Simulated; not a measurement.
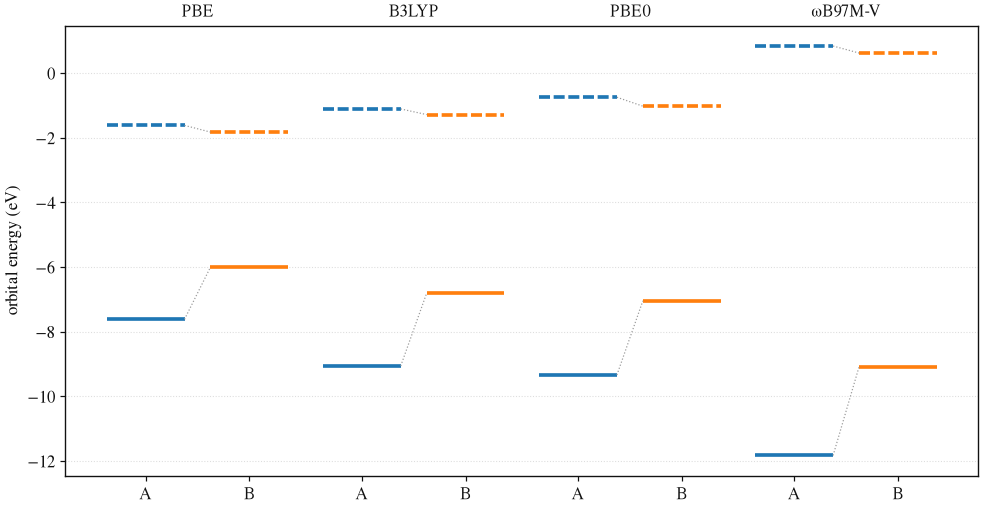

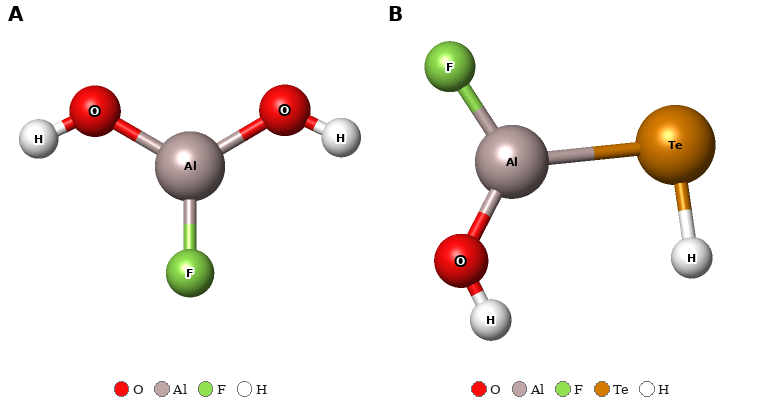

One change: A, AlH₂O₂F (SMILES [OH][Al]([OH])[F]), becomes B, AlH₂TeOF (SMILES [OH][Al]([F])[TeH]). OH on Al is replaced by TeH. HOMO (solid) and LUMO (dashed) computed in def2-TZVPP at PBE0-D4/def2-TZVP geometries, both minima by their frequencies, gas phase. Empty levels above zero depend strongly on the basis.

### What does the change do to HOMO and LUMO?

PBE: the HOMO rises by 1.61 eV, the LUMO falls by 0.21 eV, and the separation goes from 6.00 to 4.18 eV. B3LYP: the HOMO rises by 2.25 eV, the LUMO falls by 0.18 eV, and the separation goes from 7.95 to 5.53 eV. PBE0: the HOMO rises by 2.29 eV, the LUMO falls by 0.28 eV, and the separation goes from 8.59 to 6.02 eV. ωB97M-V: the HOMO rises by 2.74 eV, the LUMO falls by 0.22 eV, and the separation goes from 12.67 to 9.71 eV.

### Do the functionals agree on the effect?

They agree on the direction for both levels; the HOMO shift lies between 1.61 and 2.74 eV and the LUMO shift between −0.28 and −0.18 eV, while the separations themselves differ by up to 6.7 eV between functionals.

Caveats: core potentials past krypton; spin-orbit coupling is left out, and with Te it can shift these values.
